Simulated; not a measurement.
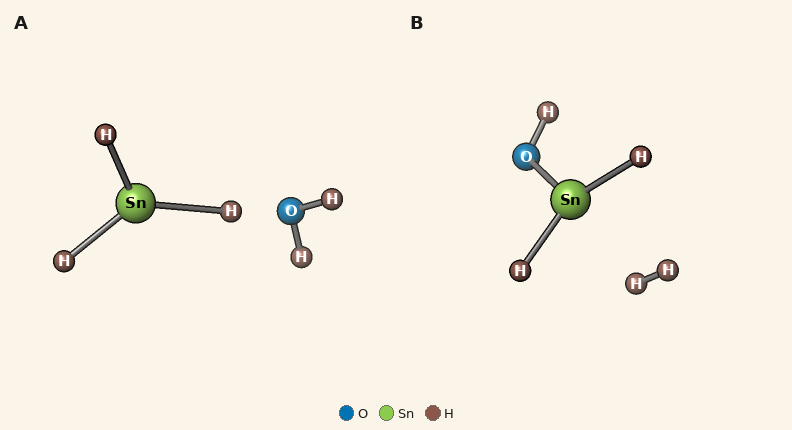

2 stationary structures of one formula. Charge +1, singlet. Geometries: PBE-D4/def2-SVP. Electronic energies: PBE-D4/def2-SVP, without zero-point energy. No frequency run is at hand to confirm each as a minimum. Each is one conformer, not always the lowest.

### Which is lowest in energy, and by how much?

A is lowest; B lies 0.237 eV above it (C1).

Cost: of two timed runs behind this (inputs of 7 atoms), the shorter took 5.5 s of wall time and the longer 11 s, on 2 threads of Intel Xeon 6975P-C. The hosts were shared with other jobs. The program was a development build.
